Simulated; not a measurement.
**CH₆B₂BrN: inputs that go wrong**

Aim: try 3 inputs for CH₆B₂BrN as typed, read how each ends, and find what has to change.

The runs use an electronic-structure code, Gaussian basis; the settings change from run to run.

### Step 1. The geometry

An earlier PBE0-D4 in a triple-zeta def2 set relaxation fixed the geometry.

SMILES `CBB(N)Br`, 11 atoms, charge 0, spin multiplicity 1.

Atoms are counted from 1 here; the program's logs count them from 0.

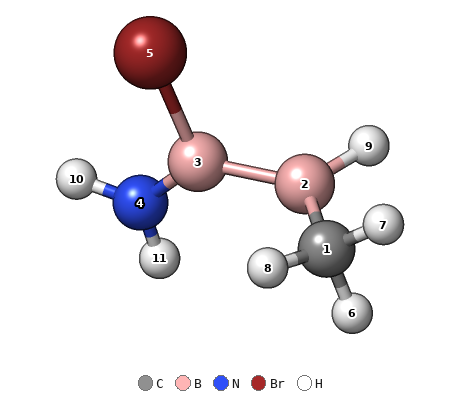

The structure; carbon grey, boron pink, nitrogen blue, bromine red, hydrogen white; atoms are numbered from 1 in the order of the file.

### Step 2. Try 1

in.yaml

```yaml
crystal:
  periodic: [false, false, false]
  atoms:
    - {symbol: C, position_ang: [-0.743404, 0.753069, -1.446055]}
    - {symbol: B, position_ang: [-0.847561, 0.147972, -0.013273]}
    - {symbol: B, position_ang: [0.471564, -0.172513, 0.962226]}
    - {symbol: N, position_ang: [1.291533, -1.272125, 1.140935]}
    - {symbol: Br, position_ang: [0.848352, 1.426550, 2.040098]}
    - {symbol: H, position_ang: [-0.919187, -0.103735, -2.118657]}
    - {symbol: H, position_ang: [-1.536398, 1.467332, -1.681129]}
    - {symbol: H, position_ang: [0.226314, 1.174005, -1.715608]}
    - {symbol: H, position_ang: [-1.948695, -0.060560, 0.425639]}
    - {symbol: H, position_ang: [2.057969, -1.286627, 1.793797]}
    - {symbol: H, position_ang: [1.164713, -2.130568, 0.632729]}
basis:
  gaussian: {orbitals: def2-SVP, nuclear_model: gaussian}
total_charge: -1
magnetization: {spin_polarized: true, initial_magnetization: 2}
hamiltonian: {xc: {name: BLYP}, dispersion: d3bj, pseudopotentials: {relativity: scalar}}
output: {forces: true}
```

Run with:

```bash
$ dft run in.yaml --threads 4 --pin off --events-out ev --progress --plain --max-ram 10444MiB
```

Log:

```text
Error: a molecule whose nuclei and cores have a total charge of 64 cannot have a net charge of -1 together with 2 unpaired electrons
```

It took 0.05 s on 4 threads of Arm Neoverse V1, shared host.

What is wrong: The program refused the input. The number of unpaired electrons doesn't fit the electron count. To mend it, make charge and initial_magnetization agree: an even electron count takes an even number of unpaired electrons.

### Step 3. Try 2

in.yaml

```yaml
crystal:
  periodic: [false, false, false]
  atoms:
    - {symbol: C, position_ang: [-0.743404, 0.753069, -1.446055]}
    - {symbol: B, position_ang: [-0.847561, 0.147972, -0.013273]}
    - {symbol: B, position_ang: [0.471564, -0.172513, 0.962226]}
    - {symbol: N, position_ang: [1.291533, -1.272125, 1.140935]}
    - {symbol: Br, position_ang: [0.848352, 1.426550, 2.040098]}
    - {symbol: H, position_ang: [-0.919187, -0.103735, -2.118657]}
    - {symbol: H, position_ang: [-1.536398, 1.467332, -1.681129]}
    - {symbol: H, position_ang: [0.226314, 1.174005, -1.715608]}
    - {symbol: H, position_ang: [-1.948695, -0.060560, 0.425639]}
    - {symbol: H, position_ang: [2.057969, -1.286627, 1.793797]}
    - {symbol: H, position_ang: [1.164713, -2.130568, 0.632729]}
basis:
  gaussian: {orbitals: 6-31G}
hamiltonian: {xc: {name: r2SCAN}}
multiplicity: 3
```

Same command.

Log:

```text
Error: YAML parse error: error: line 18 column 1: unknown field `multiplicity`, expected one of crystal, accuracy, basis, kpoints, hamiltonian, magnetization, projection, total_charge, correlation, batch, efield, external_charges, scf, relax, neb, saddle, md, ramp, phonons, dielectric, real_time, elastic, magnetic_configurations, gw, evaluate, workflow, output, checkpoint, execution
  --> <input>:18:1
   |
16 |   gaussian: {orbitals: 6-31G}
17 | hamiltonian: {xc: {name: r2SCAN}}
18 | multiplicity: 3
   | ^ unknown field `multiplicity`, expected one of crystal, accuracy, basis, kpoints, hamiltonian, magnetization, projection, total_charge, correlation, batch, efield, external_charges, scf, relax, neb, saddle, md, ramp, phonons, dielectric, real_time, elastic, magnetic_configurations, gw, evaluate, workflow, output, checkpoint, execution
```

Wall time 0.05 s (4 threads of Arm Neoverse V1, shared host).

Diagnosis: Refused before any calculation. The input holds a key that doesn't belong there. Cure: remove the key, or spell it as the input reference has it.

### Step 4. Try 3

in.yaml

```yaml
crystal:
  periodic: [false, false, false]
  atoms:
    - {symbol: C, position_ang: [-0.743404, 0.753069, -1.446055]}
    - {symbol: B, position_ang: [-0.847561, 0.147972, -0.013273]}
    - {symbol: B, position_ang: [0.471564, -0.172513, 0.962226]}
    - {symbol: N, position_ang: [1.291533, -1.272125, 1.140935]}
    - {symbol: Br, position_ang: [0.848352, 1.426550, 2.040098]}
    - {symbol: H, position_ang: [-0.919187, -0.103735, -2.118657]}
    - {symbol: H, position_ang: [-1.536398, 1.467332, -1.681129]}
    - {symbol: H, position_ang: [0.226314, 1.174005, -1.715608]}
    - {symbol: H, position_ang: [-1.948695, -0.060560, 0.425639]}
    - {symbol: H, position_ang: [2.057969, -1.286627, 1.793797]}
    - {symbol: H, position_ang: [1.164713, -2.130568, 0.632729]}
basis:
  gaussian: {orbitals: 6-31G}
hamiltonian: {xc: {name: CCSD(T)}}
output: {forces: true}
```

The command is unchanged.

Log:

```text
Error: YAML parse error: error: line 17 column 19: hamiltonian.xc: no functional is named "CCSD(T)"; the names, which are not case-sensitive, are SVWN5, SPW92, PBE, PBE0, PBEsol, revPBE, revPBE0, RPBE, rPW86-PBE, HSE06, wPBEh, LC-wPBE, HISS, HF, BLYP, B3LYP, B3LYP5, BHLYP, CAM-B3LYP, r2SCAN, r2SCANh, r2SCAN0, r2SCAN50, B97, wB97, wB97X, wB97X-V, B97M-V, wB97M-V, B2PLYP, B2GP-PLYP, PBE0-DH, PBE-QIDH
  --> <input>:17:19
   |
15 | basis:
16 |   gaussian: {orbitals: 6-31G}
17 | hamiltonian: {xc: {name: CCSD(T)}}
   |                   ^ hamiltonian.xc: no functional is named "CCSD(T)"; the names, which are not case-sensitive, are SVWN5, SPW92, PBE, PBE0, PBEsol, revPBE, revPBE0, RPBE, rPW86-PBE, HSE06, wPBEh, LC-wPBE, HISS, HF, BLYP, B3LYP, B3LYP5, BHLYP, CAM-B3LYP, r2SCAN, r2SCANh, r2SCAN0, r2SCAN50, B97, wB97, wB97X, wB97X-V, B97M-V, wB97M-V, B2PLYP, B2GP-PLYP, PBE0-DH, PBE-QIDH
18 | output: {forces: true}
   |
```

Run time: 0.05 s. Hardware: 4 threads of Arm Neoverse V1, shared host.

**Diagnosis.** The program refused the input. The method's name isn't one that the program takes here. Cure: set xc to hf, put the coupled-cluster method under correlation, and drop any dispersion key.

### Step 5. How the tries ended

| try | level | ended | cause | time |
| --- | --- | --- | --- | --- |
| 1 | BLYP/def2-SVP | refused | the number of unpaired electrons doesn't fit the electron count | 0.05 s |
| 2 | r2SCAN/6-31G | refused | the input holds a key that doesn't belong there | 0.05 s |
| 3 | CCSD(T)/6-31G | refused | the method's name isn't one that the program takes here | 0.05 s |

**Reading.** 3 refused. A refusal costs next to no computing time.
